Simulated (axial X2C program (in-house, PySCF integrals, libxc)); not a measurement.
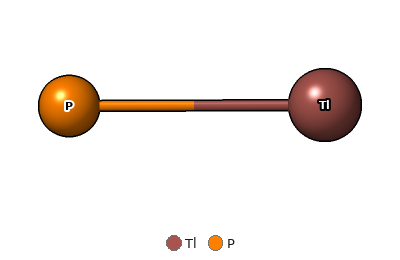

Figure 1. The molecule at the reference distance of 2.697 Å.

## Relativistic diatomic calculation, with input and output: TlP

System: TlP, single determinant with Ω = 2 (not the lowest found).
Method: PBE0, two-component X2C with atomic mean-field Coulomb and Gaunt terms, Tl dyall-cv3z, P dyall-v3z (cores contracted) (axial X2C program (in-house, PySCF integrals, libxc)).

**The input**
```
{"zs": [81, 15], "q": 0, "bas": ["dyall-cv3z", "dyall-v3z"], "levels": ["PBE0", "HF", "r2SCAN", "M06", "B3LYP"], "cc": true, "r0": 2.44, "thr": -2.0, "nmax": 140}
```

The line is the task of a batch: nuclear charges, charge, bases, the levels to run, a first guess of the distance and further settings. This report covers PBE0 with spin-orbit coupling. The log is that of the reference distance 2.697 Å, started from orbitals converged before.

Launched within a batch (the task file carries these settings):
```bash
python <driver script> task.json out
```

**Output**
```
two-component X2C + atomic mean field  PBE0
basis functions 208  fitting functions 1160  grid points 5081
iter        total energy     max residual
   1     -20596.205030415     6.14e-05
   2     -20596.205030417     6.60e-06
converged
one-electron -28654.17185514  Coulomb 8248.55658695  exact exchange -100.81977674  xc functional -308.79071616  nuclear repulsion 238.39462783  atomic mean-field constant -19.37389716
```

**The points of the curve**

```tsv
R (Å)	E (hartree)	dipole (D; origin at the first atom, positive when the second is positive)	highest filled (eV)	lowest empty (eV)
2.346	−20596.206112	−2.46	−5.51	−3.48
2.454	−20596.208999	−2.80	−5.33	−3.49
2.535	−20596.208867	−3.06	−5.20	−3.48
2.616	−20596.207404	−3.32	−5.07	−3.46
2.697	−20596.205030	−3.57	−4.95	−3.43
2.791	−20596.201533	−3.82	−4.81	−3.39
2.886	−20596.197638	−4.00	−4.68	−3.35
3.007	−20596.192544	−4.06	−4.53	−3.30
3.155	−20596.186865	−3.89	−4.40	−3.22
```

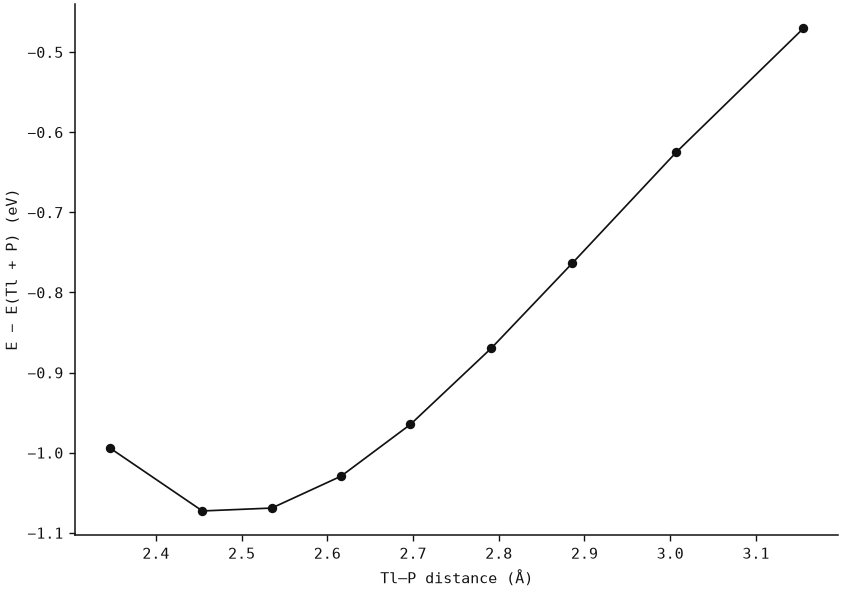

Figure 2. Energy at 9 bond lengths, for one set of occupations held fixed; the line joins the points. A polynomial of degree 6 through 8 points gives rₑ = 2.487 Å, ωₑ = 261.4 cm⁻¹, ωₑxₑ = 1.1 cm⁻¹ and Bₑ = 0.1013 cm⁻¹. The minimum lies 1.08 eV below Tl + P, each computed as one determinant at the same level.

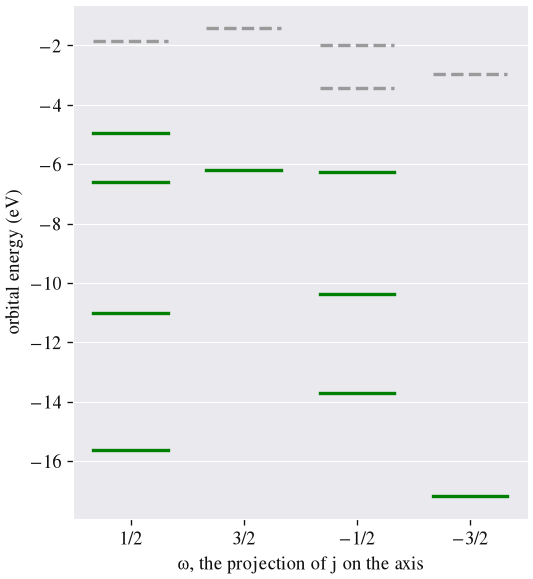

Figure 3. Orbital energies near the frontier at 2.70 Å, filled (solid) and empty (dashed). The highest filled spinor (1/2; 69 % P p, 28 % Tl p) lies at −4.95 eV, the lowest empty one (−1/2; 54 % P p, 38 % Tl p) at −3.43 eV.

**Summary**

- outcome: converged
- bond length rₑ: 2.487 Å
- ωₑ: 261.4 cm⁻¹
- energy at the minimum: −20596.20914 hartree
- depth below the fragments: 1.08 eV
- hardware: 2 threads of Arm Neoverse N1, 24 GiB of memory available, shared host
- wall time: 17 s (CPU time 34 s)
- peak memory: 2.7 GiB
